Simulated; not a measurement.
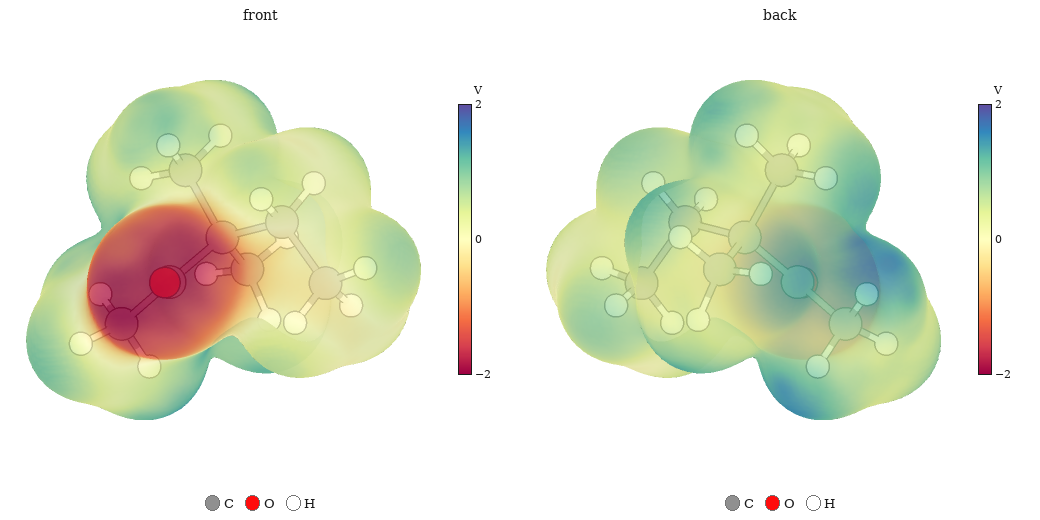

Figure 1: C7H14O. The molecular electrostatic potential painted on the density surface at 0.004 e/bohr³, seen from the front and from behind; red is negative and blue positive.

Geometry: PBE0-D4/def2-TZVP.

Computed with an electronic-structure code, RKS PBE0-D4/def2-TZVPP.

```csv
atom,x (Å),y (Å),z (Å)
C,-0.5558,-2.2828,0.4296
C,0.1994,-1.4349,-0.5797
C,0.0960,0.0789,-0.3721
C,-1.3583,0.5438,-0.3986
C,0.8684,0.7808,-1.4975
C,0.8069,0.4798,0.9242
C,0.4145,1.7776,1.5814
O,1.6859,-0.2025,1.3916
H,-1.6337,-2.1090,0.3884
H,-0.2143,-2.0829,1.4474
H,-0.3917,-3.3445,0.2333
H,-0.1632,-1.6546,-1.5904
H,1.2571,-1.7071,-0.5566
H,-1.8388,0.1877,-1.3139
H,-1.9313,0.1592,0.4474
H,-1.4371,1.6326,-0.3903
H,1.9078,0.4469,-1.5217
H,0.8584,1.8678,-1.3832
H,0.4089,0.5435,-2.4608
H,-0.5728,1.6728,2.0404
H,1.1425,2.0243,2.3519
H,0.3420,2.5926,0.8580
```

Which sites attract a positive test charge, and which a negative one?

Answer. A positive charge is drawn to the negative regions and a negative charge to the positive ones. The most negative region (about −1.9 V) lies over O8, the most positive (about +1.5 V) over H20 and H22. O8 is a likely acceptor of a hydrogen bond.

The PBE0-D4/def2-TZVPP single point behind this (22 atoms in its input) took 4.3 s (wall time) on one NVIDIA H100 GPU, with 2 threads of AMD EPYC 7R13. The command was `dft run in.yaml --threads 2 --pin off --events-out ev --progress --plain --max-ram 32768MiB --backend cuda --devices 0, --max-vram 18GiB`. The host and GPU were shared with other jobs. The program was a development build.
